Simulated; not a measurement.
# SiNH6: molecular dynamics (part 1 of 4)

System: SiNH6, multiplicity 2.
Method: UKS PBE0-D4/6-31G*.

It belongs to a series of runs on one base structure; here: dynamics from the highest image of the converged band. Figures and captions count atoms from 1; the log counts them from 0 in places.

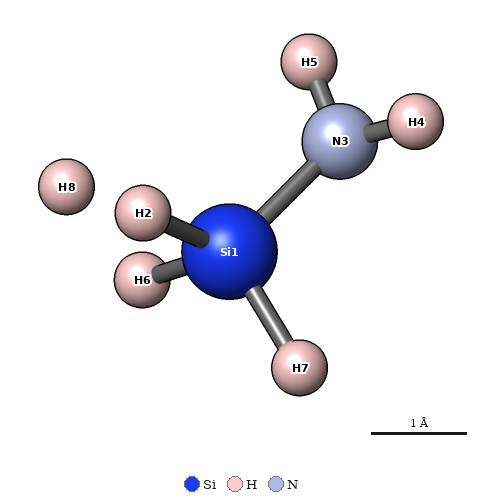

*The input geometry (ball-and-stick view, seen at a tilt; atoms are numbered from 1 in the order of the input).*

Bond lengths as drawn: H–N 1.01 Å, H–Si 1.49 to 1.57 Å and N–Si 1.73 Å.

## Key numbers

- outcome: finished
- mean temperature over the second half: 890 K
- trajectory: 200 steps, 100 fs
- ensemble: nve
- temperature in the input: 300.0 K
- time step: 0.5 fs
- potential energy (last step): −9457.4717 eV
- mean-field energy (last step): −9457.4047 eV
- ⟨S²⟩ (last step): 0.752
- largest force (length of the vector) (last step): 3.303 eV/Å
- hardware: 1 thread of Arm Neoverse V1, 24 GiB of memory available, shared host
- wall time: 6.2 min
- peak memory: 0.11 GiB

## Remarks

So short a trajectory is not equilibrated.

## The input
```yaml
crystal:
  periodic: [false, false, false]
  atoms:
    - { symbol: Si, position_ang: [0.072819, 0.000338, -0.022805] }
    - { symbol: H, position_ang: [0.041802, -0.00025, 1.544392] }
    - { symbol: "N", position_ang: [1.624645, 0.000355, -0.786825] }
    - { symbol: H, position_ang: [2.198005, -0.831172, -0.730892] }
    - { symbol: H, position_ang: [2.199571, 0.830643, -0.728656] }
    - { symbol: H, position_ang: [-0.652345, 1.227551, -0.454485] }
    - { symbol: H, position_ang: [-0.652227, -1.226543, -0.455617] }
    - { symbol: H, position_ang: [-0.05937, -0.00092, 2.871286] }
magnetization:
  spin_polarized: true
  initial_magnetization: 1
basis:
  gaussian: { orbitals: "6-31G*" }
hamiltonian:
  xc: pbe0
  dispersion: d4
md:
  timestep: 0.5
  n_steps: 200
  ensemble: nve
  temperature: 300.0
  initial_velocities: maxwell_boltzmann
  seed: 3137
```

Launched with:
```bash
dft run input.yaml --threads 1 --pin off --max-ram 2048MiB --backend cpu --events-out ev --progress --plain --runs-dir out
```

## The program's output
```
Engine: dft, aarch64-unknown-linux-gnu
Functional definition: PBE0
  parameter a = 0.25
  parameter kappa = 0.804
  parameter beta = 0.06672455060314922
  exchange = (1 - a)*pbe_x(kappa = kappa, mu = beta*pi^2/3) + a*exact_x
  correlation = pbe_c(beta = beta)
538 factors; integrals over basis functions are off by at most 6.9e-4 eV
mean field evaluation 1: about -9452.5401 eV, gradient 3.4e1 eV
mean field evaluation 2: about -9443.0179 eV, gradient 5.3e1 eV
mean field evaluation 4: about -9457.0362 eV, gradient 6.9e-1 eV
mean field evaluation 8: about -9457.0549 eV, gradient 2.5e-2 eV
mean field evaluation 16: about -9457.0549 eV, gradient 2.2e-5 eV
mean field -9457.05489006 eV, -347.5403569878 hartree, gradient 2.2e-5 eV, S^2 0.755154; 0 other end points of the search recorded, 0 dependent functions left out
the calculation of the forces begins
reference -9457.05491528 eV, -347.5403579143 hartree; 14, 13 occupied and 32, 33 virtual orbitals, 538 factors
md step     0: t =     0.00 fs  T =   300.0 K  F+E_penalty+E_count = -9457.14107241 eV  E_kin = 0.232668 eV  conserved = -9456.90840441 eV  (26 SCF iters)
these checks for a lower state are left out or cut short: starts, cluster_reference, orbital_swaps, neighbouring_geometries, increment
538 factors; integrals over basis functions are off by at most 6.9e-4 eV
mean field -9457.04888953 eV, -347.5401364721 hartree, gradient 5.3e-5 eV, S^2 0.755117; 0 other end points of the search recorded, 0 dependent functions left out
the calculation of the forces begins
reference -9457.04891472 eV, -347.5401373980 hartree; 14, 13 occupied and 32, 33 virtual orbitals, 538 factors
md step     1: t =     0.50 fs  T =   292.4 K  F+E_penalty+E_count = -9457.13505902 eV  E_kin = 0.226742 eV  conserved = -9456.90831744 eV  (25 SCF iters)
[... from here on the SCF iterations and repeated set-up lines of each step are left out, up to the last step ...]
md step     2: t =     1.00 fs  T =   271.5 K  F+E_penalty+E_count = -9457.11855066 eV  E_kin = 0.210561 eV  conserved = -9456.90798941 eV  (23 SCF iters)
md step     3: t =     1.50 fs  T =   243.9 K  F+E_penalty+E_count = -9457.09674859 eV  E_kin = 0.189194 eV  conserved = -9456.90755455 eV  (24 SCF iters)
md step     4: t =     2.00 fs  T =   218.1 K  F+E_penalty+E_count = -9457.07639129 eV  E_kin = 0.169158 eV  conserved = -9456.90723355 eV  (23 SCF iters)
md step     5: t =     2.50 fs  T =   200.2 K  F+E_penalty+E_count = -9457.06242391 eV  E_kin = 0.155236 eV  conserved = -9456.90718746 eV  (24 SCF iters)
md step     6: t =     3.00 fs  T =   191.1 K  F+E_penalty+E_count = -9457.05561297 eV  E_kin = 0.148218 eV  conserved = -9456.90739465 eV  (23 SCF iters)
md step     7: t =     3.50 fs  T =   187.2 K  F+E_penalty+E_count = -9457.05284252 eV  E_kin = 0.145160 eV  conserved = -9456.90768265 eV  (24 SCF iters)
md step     8: t =     4.00 fs  T =   182.8 K  F+E_penalty+E_count = -9457.04966195 eV  E_kin = 0.141790 eV  conserved = -9456.90787207 eV  (24 SCF iters)
md step     9: t =     4.50 fs  T =   174.2 K  F+E_penalty+E_count = -9457.04302044 eV  E_kin = 0.135134 eV  conserved = -9456.90788622 eV  (24 SCF iters)
md step    10: t =     5.00 fs  T =   160.9 K  F+E_penalty+E_count = -9457.03252514 eV  E_kin = 0.124767 eV  conserved = -9456.90775773 eV  (24 SCF iters)
md step    11: t =     5.50 fs  T =   145.0 K  F+E_penalty+E_count = -9457.02004505 eV  E_kin = 0.112476 eV  conserved = -9456.90756910 eV  (24 SCF iters)
md step    12: t =     6.00 fs  T =   130.3 K  F+E_penalty+E_count = -9457.00846531 eV  E_kin = 0.101064 eV  conserved = -9456.90740117 eV  (24 SCF iters)
md step    13: t =     6.50 fs  T =   120.0 K  F+E_penalty+E_count = -9457.00040160 eV  E_kin = 0.093093 eV  conserved = -9456.90730891 eV  (25 SCF iters)
md step    14: t =     7.00 fs  T =   116.0 K  F+E_penalty+E_count = -9456.99728879 eV  E_kin = 0.089970 eV  conserved = -9456.90731887 eV  (25 SCF iters)
md step    15: t =     7.50 fs  T =   118.0 K  F+E_penalty+E_count = -9456.99893230 eV  E_kin = 0.091501 eV  conserved = -9456.90743117 eV  (24 SCF iters)
md step    16: t =     8.00 fs  T =   123.6 K  F+E_penalty+E_count = -9457.00351472 eV  E_kin = 0.095897 eV  conserved = -9456.90761727 eV  (24 SCF iters)
md step    17: t =     8.50 fs  T =   129.3 K  F+E_penalty+E_count = -9457.00808627 eV  E_kin = 0.100271 eV  conserved = -9456.90781570 eV  (25 SCF iters)
md step    18: t =     9.00 fs  T =   131.1 K  F+E_penalty+E_count = -9457.00957959 eV  E_kin = 0.101644 eV  conserved = -9456.90793605 eV  (24 SCF iters)
md step    19: t =     9.50 fs  T =   126.8 K  F+E_penalty+E_count = -9457.00623604 eV  E_kin = 0.098348 eV  conserved = -9456.90788842 eV  (25 SCF iters)
md step    20: t =    10.00 fs  T =   117.7 K  F+E_penalty+E_count = -9456.99894640 eV  E_kin = 0.091303 eV  conserved = -9456.90764366 eV  (25 SCF iters)
md step    21: t =    10.50 fs  T =   108.7 K  F+E_penalty+E_count = -9456.99159388 eV  E_kin = 0.084302 eV  conserved = -9456.90729173 eV  (27 SCF iters)
md step    22: t =    11.00 fs  T =   106.5 K  F+E_penalty+E_count = -9456.98959719 eV  E_kin = 0.082570 eV  conserved = -9456.90702725 eV  (23 SCF iters)
md step    23: t =    11.50 fs  T =   116.0 K  F+E_penalty+E_count = -9456.99696408 eV  E_kin = 0.089937 eV  conserved = -9456.90702673 eV  (24 SCF iters)
md step    24: t =    12.00 fs  T =   137.2 K  F+E_penalty+E_count = -9457.01368278 eV  E_kin = 0.106377 eV  conserved = -9456.90730621 eV  (24 SCF iters)
md step    25: t =    12.50 fs  T =   164.8 K  F+E_penalty+E_count = -9457.03548950 eV  E_kin = 0.127784 eV  conserved = -9456.90770562 eV  (24 SCF iters)
md step    26: t =    13.00 fs  T =   191.1 K  F+E_penalty+E_count = -9457.05623699 eV  E_kin = 0.148221 eV  conserved = -9456.90801647 eV  (25 SCF iters)
md step    27: t =    13.50 fs  T =   210.1 K  F+E_penalty+E_count = -9457.07103319 eV  E_kin = 0.162912 eV  conserved = -9456.90812119 eV  (25 SCF iters)
md step    28: t =    14.00 fs  T =   219.3 K  F+E_penalty+E_count = -9457.07810881 eV  E_kin = 0.170080 eV  conserved = -9456.90802840 eV  (25 SCF iters)
md step    29: t =    14.50 fs  T =   220.4 K  F+E_penalty+E_count = -9457.07879190 eV  E_kin = 0.170969 eV  conserved = -9456.90782279 eV  (24 SCF iters)
md step    30: t =    15.00 fs  T =   217.5 K  F+E_penalty+E_count = -9457.07625839 eV  E_kin = 0.168658 eV  conserved = -9456.90760081 eV  (25 SCF iters)
md step    31: t =    15.50 fs  T =   214.8 K  F+E_penalty+E_count = -9457.07402041 eV  E_kin = 0.166586 eV  conserved = -9456.90743455 eV  (24 SCF iters)
md step    32: t =    16.00 fs  T =   215.8 K  F+E_penalty+E_count = -9457.07474747 eV  E_kin = 0.167384 eV  conserved = -9456.90736322 eV  (25 SCF iters)
md step    33: t =    16.50 fs  T =   222.0 K  F+E_penalty+E_count = -9457.07960384 eV  E_kin = 0.172208 eV  conserved = -9456.90739632 eV  (25 SCF iters)
md step    34: t =    17.00 fs  T =   232.8 K  F+E_penalty+E_count = -9457.08809608 eV  E_kin = 0.180583 eV  conserved = -9456.90751288 eV  (25 SCF iters)
md step    35: t =    17.50 fs  T =   246.0 K  F+E_penalty+E_count = -9457.09843515 eV  E_kin = 0.190777 eV  conserved = -9456.90765858 eV  (26 SCF iters)
md step    36: t =    18.00 fs  T =   258.8 K  F+E_penalty+E_count = -9457.10844124 eV  E_kin = 0.200694 eV  conserved = -9456.90774767 eV  (26 SCF iters)
md step    37: t =    18.50 fs  T =   269.8 K  F+E_penalty+E_count = -9457.11690239 eV  E_kin = 0.209210 eV  conserved = -9456.90769217 eV  (26 SCF iters)
md step    38: t =    19.00 fs  T =   280.4 K  F+E_penalty+E_count = -9457.12490746 eV  E_kin = 0.217445 eV  conserved = -9456.90746230 eV  (26 SCF iters)
md step    39: t =    19.50 fs  T =   295.3 K  F+E_penalty+E_count = -9457.13621651 eV  E_kin = 0.229061 eV  conserved = -9456.90715601 eV  (25 SCF iters)
md step    40: t =    20.00 fs  T =   320.7 K  F+E_penalty+E_count = -9457.15572930 eV  E_kin = 0.248735 eV  conserved = -9456.90699459 eV  (27 SCF iters)
md step    41: t =    20.50 fs  T =   359.8 K  F+E_penalty+E_count = -9457.18622382 eV  E_kin = 0.279028 eV  conserved = -9456.90719547 eV  (27 SCF iters)
md step    42: t =    21.00 fs  T =   408.8 K  F+E_penalty+E_count = -9457.22501857 eV  E_kin = 0.317017 eV  conserved = -9456.90800157 eV  (26 SCF iters)
md step    43: t =    21.50 fs  T =   453.1 K  F+E_penalty+E_count = -9457.26059006 eV  E_kin = 0.351376 eV  conserved = -9456.90921414 eV  (27 SCF iters)
md step    44: t =    22.00 fs  T =   474.9 K  F+E_penalty+E_count = -9457.27890402 eV  E_kin = 0.368322 eV  conserved = -9456.91058236 eV  (26 SCF iters, 3 dispersion substeps)
md step    45: t =    22.50 fs  T =   456.3 K  F+E_penalty+E_count = -9457.26549951 eV  E_kin = 0.353882 eV  conserved = -9456.91161732 eV  (27 SCF iters, 3 dispersion substeps)
md step    46: t =    23.00 fs  T =   383.5 K  F+E_penalty+E_count = -9457.20843463 eV  E_kin = 0.297426 eV  conserved = -9456.91100859 eV  (27 SCF iters, 3 dispersion substeps)
md step    47: t =    23.50 fs  T =   277.9 K  F+E_penalty+E_count = -9457.12350497 eV  E_kin = 0.215527 eV  conserved = -9456.90797770 eV  (26 SCF iters, 3 dispersion substeps)
md step    48: t =    24.00 fs  T =   200.1 K  F+E_penalty+E_count = -9457.05990056 eV  E_kin = 0.155205 eV  conserved = -9456.90469593 eV  (26 SCF iters, 3 dispersion substeps)
md step    49: t =    24.50 fs  T =   207.5 K  F+E_penalty+E_count = -9457.06593983 eV  E_kin = 0.160927 eV  conserved = -9456.90501299 eV  (24 SCF iters, 3 dispersion substeps)
md step    50: t =    25.00 fs  T =   294.9 K  F+E_penalty+E_count = -9457.13715129 eV  E_kin = 0.228710 eV  conserved = -9456.90844100 eV  (26 SCF iters, 3 dispersion substeps)
md step    51: t =    25.50 fs  T =   401.8 K  F+E_penalty+E_count = -9457.22270376 eV  E_kin = 0.311645 eV  conserved = -9456.91105836 eV  (26 SCF iters, 3 dispersion substeps)
md step    52: t =    26.00 fs  T =   474.3 K  F+E_penalty+E_count = -9457.27922232 eV  E_kin = 0.367856 eV  conserved = -9456.91136610 eV  (27 SCF iters, 3 dispersion substeps)
md step    53: t =    26.50 fs  T =   497.6 K  F+E_penalty+E_count = -9457.29636600 eV  E_kin = 0.385952 eV  conserved = -9456.91041407 eV  (27 SCF iters, 3 dispersion substeps)
md step    54: t =    27.00 fs  T =   486.1 K  F+E_penalty+E_count = -9457.28636279 eV  E_kin = 0.377006 eV  conserved = -9456.90935662 eV  (27 SCF iters, 3 dispersion substeps)
md step    55: t =    27.50 fs  T =   458.1 K  F+E_penalty+E_count = -9457.26388415 eV  E_kin = 0.355293 eV  conserved = -9456.90859096 eV  (27 SCF iters, 3 dispersion substeps)
md step    56: t =    28.00 fs  T =   423.2 K  F+E_penalty+E_count = -9457.23597322 eV  E_kin = 0.328180 eV  conserved = -9456.90779275 eV  (26 SCF iters, 3 dispersion substeps)
md step    57: t =    28.50 fs  T =   397.1 K  F+E_penalty+E_count = -9457.21505264 eV  E_kin = 0.307962 eV  conserved = -9456.90709067 eV  (26 SCF iters, 3 dispersion substeps)
md step    58: t =    29.00 fs  T =   396.0 K  F+E_penalty+E_count = -9457.21374003 eV  E_kin = 0.307121 eV  conserved = -9456.90661906 eV  (26 SCF iters, 3 dispersion substeps)
md step    59: t =    29.50 fs  T =   429.8 K  F+E_penalty+E_count = -9457.23985836 eV  E_kin = 0.333344 eV  conserved = -9456.90651477 eV  (26 SCF iters, 3 dispersion substeps)
md step    60: t =    30.00 fs  T =   500.3 K  F+E_penalty+E_count = -9457.29488328 eV  E_kin = 0.387975 eV  conserved = -9456.90690840 eV  (27 SCF iters, 3 dispersion substeps)
md step    61: t =    30.50 fs  T =   597.8 K  F+E_penalty+E_count = -9457.37153398 eV  E_kin = 0.463612 eV  conserved = -9456.90792220 eV  (27 SCF iters, 3 dispersion substeps)
md step    62: t =    31.00 fs  T =   699.6 K  F+E_penalty+E_count = -9457.45191712 eV  E_kin = 0.542609 eV  conserved = -9456.90930810 eV  (27 SCF iters, 3 dispersion substeps)
md step    63: t =    31.50 fs  T =   786.4 K  F+E_penalty+E_count = -9457.52119137 eV  E_kin = 0.609933 eV  conserved = -9456.91125867 eV  (27 SCF iters, 3 dispersion substeps)
md step    64: t =    32.00 fs  T =   825.2 K  F+E_penalty+E_count = -9457.55332153 eV  E_kin = 0.639974 eV  conserved = -9456.91334781 eV  (27 SCF iters, 3 dispersion substeps)
md step    65: t =    32.50 fs  T =   782.7 K  F+E_penalty+E_count = -9457.52035534 eV  E_kin = 0.607020 eV  conserved = -9456.91333547 eV  (26 SCF iters, 3 dispersion substeps)
md step    66: t =    33.00 fs  T =   674.4 K  F+E_penalty+E_count = -9457.43195834 eV  E_kin = 0.523015 eV  conserved = -9456.90894378 eV  (26 SCF iters, 3 dispersion substeps)
md step    67: t =    33.50 fs  T =   588.1 K  F+E_penalty+E_count = -9457.35932736 eV  E_kin = 0.456074 eV  conserved = -9456.90325366 eV  (25 SCF iters, 3 dispersion substeps)
md step    68: t =    34.00 fs  T =   618.5 K  F+E_penalty+E_count = -9457.38375909 eV  E_kin = 0.479718 eV  conserved = -9456.90404101 eV  (23 SCF iters, 3 dispersion substeps)
md step    69: t =    34.50 fs  T =   753.0 K  F+E_penalty+E_count = -9457.49419624 eV  E_kin = 0.584023 eV  conserved = -9456.91017307 eV  (25 SCF iters, 3 dispersion substeps)
md step    70: t =    35.00 fs  T =   887.0 K  F+E_penalty+E_count = -9457.60174362 eV  E_kin = 0.687888 eV  conserved = -9456.91385539 eV  (26 SCF iters, 3 dispersion substeps)
md step    71: t =    35.50 fs  T =   943.1 K  F+E_penalty+E_count = -9457.64476037 eV  E_kin = 0.731413 eV  conserved = -9456.91334721 eV  (26 SCF iters, 3 dispersion substeps)
md step    72: t =    36.00 fs  T =   917.8 K  F+E_penalty+E_count = -9457.62294943 eV  E_kin = 0.711789 eV  conserved = -9456.91116080 eV  (26 SCF iters, 3 dispersion substeps)
md step    73: t =    36.50 fs  T =   848.7 K  F+E_penalty+E_count = -9457.56749008 eV  E_kin = 0.658217 eV  conserved = -9456.90927282 eV  (26 SCF iters, 3 dispersion substeps)
md step    74: t =    37.00 fs  T =   769.9 K  F+E_penalty+E_count = -9457.50486124 eV  E_kin = 0.597129 eV  conserved = -9456.90773190 eV  (26 SCF iters, 3 dispersion substeps)
md step    75: t =    37.50 fs  T =   708.0 K  F+E_penalty+E_count = -9457.45559174 eV  E_kin = 0.549065 eV  conserved = -9456.90652663 eV  (25 SCF iters, 3 dispersion substeps)
md step    76: t =    38.00 fs  T =   689.3 K  F+E_penalty+E_count = -9457.44057057 eV  E_kin = 0.534610 eV  conserved = -9456.90596066 eV  (27 SCF iters, 3 dispersion substeps)
md step    77: t =    38.50 fs  T =   725.7 K  F+E_penalty+E_count = -9457.46903549 eV  E_kin = 0.562807 eV  conserved = -9456.90622892 eV  (26 SCF iters, 3 dispersion substeps)
md step    78: t =    39.00 fs  T =   809.0 K  F+E_penalty+E_count = -9457.53500349 eV  E_kin = 0.627463 eV  conserved = -9456.90754043 eV  (27 SCF iters, 3 dispersion substeps)
md step    79: t =    39.50 fs  T =   914.7 K  F+E_penalty+E_count = -9457.61901709 eV  E_kin = 0.709412 eV  conserved = -9456.90960484 eV  (27 SCF iters, 3 dispersion substeps)
md step    80: t =    40.00 fs  T =  1006.3 K  F+E_penalty+E_count = -9457.69323236 eV  E_kin = 0.780425 eV  conserved = -9456.91280748 eV  (27 SCF iters, 3 dispersion substeps)
md step    81: t =    40.50 fs  T =  1025.2 K  F+E_penalty+E_count = -9457.71043060 eV  E_kin = 0.795082 eV  conserved = -9456.91534903 eV  (27 SCF iters, 3 dispersion substeps)
md step    82: t =    41.00 fs  T =   936.8 K  F+E_penalty+E_count = -9457.64019099 eV  E_kin = 0.726570 eV  conserved = -9456.91362063 eV  (26 SCF iters, 3 dispersion substeps)
md step    83: t =    41.50 fs  T =   791.4 K  F+E_penalty+E_count = -9457.51997735 eV  E_kin = 0.613750 eV  conserved = -9456.90622706 eV  (27 SCF iters, 3 dispersion substeps)
md step    84: t =    42.00 fs  T =   721.2 K  F+E_penalty+E_count = -9457.46094421 eV  E_kin = 0.559315 eV  conserved = -9456.90162914 eV  (24 SCF iters, 3 dispersion substeps)
md step    85: t =    42.50 fs  T =   799.1 K  F+E_penalty+E_count = -9457.52677519 eV  E_kin = 0.619740 eV  conserved = -9456.90703489 eV  (27 SCF iters, 3 dispersion substeps)
md step    86: t =    43.00 fs  T =   939.7 K  F+E_penalty+E_count = -9457.64258637 eV  E_kin = 0.728778 eV  conserved = -9456.91380799 eV  (26 SCF iters, 3 dispersion substeps)
md step    87: t =    43.50 fs  T =  1018.4 K  F+E_penalty+E_count = -9457.70463528 eV  E_kin = 0.789832 eV  conserved = -9456.91480342 eV  (26 SCF iters, 3 dispersion substeps)
md step    88: t =    44.00 fs  T =   998.1 K  F+E_penalty+E_count = -9457.68628028 eV  E_kin = 0.774060 eV  conserved = -9456.91222005 eV  (26 SCF iters, 3 dispersion substeps)
md step    89: t =    44.50 fs  T =   915.7 K  F+E_penalty+E_count = -9457.61959033 eV  E_kin = 0.710158 eV  conserved = -9456.90943227 eV  (26 SCF iters, 3 dispersion substeps)
md step    90: t =    45.00 fs  T =   822.7 K  F+E_penalty+E_count = -9457.54576298 eV  E_kin = 0.638036 eV  conserved = -9456.90772652 eV  (26 SCF iters, 3 dispersion substeps)
md step    91: t =    45.50 fs  T =   750.7 K  F+E_penalty+E_count = -9457.48881026 eV  E_kin = 0.582210 eV  conserved = -9456.90660070 eV  (26 SCF iters, 3 dispersion substeps)
md step    92: t =    46.00 fs  T =   722.4 K  F+E_penalty+E_count = -9457.46638558 eV  E_kin = 0.560226 eV  conserved = -9456.90615913 eV  (27 SCF iters, 3 dispersion substeps)
md step    93: t =    46.50 fs  T =   747.7 K  F+E_penalty+E_count = -9457.48631144 eV  E_kin = 0.579859 eV  conserved = -9456.90645259 eV  (26 SCF iters, 3 dispersion substeps)
md step    94: t =    47.00 fs  T =   819.2 K  F+E_penalty+E_count = -9457.54292371 eV  E_kin = 0.635321 eV  conserved = -9456.90760270 eV  (27 SCF iters, 3 dispersion substeps)
md step    95: t =    47.50 fs  T =   915.9 K  F+E_penalty+E_count = -9457.62023075 eV  E_kin = 0.710317 eV  conserved = -9456.90991344 eV  (26 SCF iters, 3 dispersion substeps)
md step    96: t =    48.00 fs  T =   994.1 K  F+E_penalty+E_count = -9457.68440277 eV  E_kin = 0.771000 eV  conserved = -9456.91340320 eV  (25 SCF iters, 3 dispersion substeps)
md step    97: t =    48.50 fs  T =   992.7 K  F+E_penalty+E_count = -9457.68554433 eV  E_kin = 0.769934 eV  conserved = -9456.91561066 eV  (25 SCF iters, 3 dispersion substeps)
md step    98: t =    49.00 fs  T =   888.5 K  F+E_penalty+E_count = -9457.60137869 eV  E_kin = 0.689080 eV  conserved = -9456.91229832 eV  (24 SCF iters, 3 dispersion substeps)
md step    99: t =    49.50 fs  T =   758.7 K  F+E_penalty+E_count = -9457.49255110 eV  E_kin = 0.588392 eV  conserved = -9456.90415918 eV  (25 SCF iters, 3 dispersion substeps)
md step   100: t =    50.00 fs  T =   741.2 K  F+E_penalty+E_count = -9457.47732158 eV  E_kin = 0.574877 eV  conserved = -9456.90244472 eV  (24 SCF iters, 3 dispersion substeps)
```
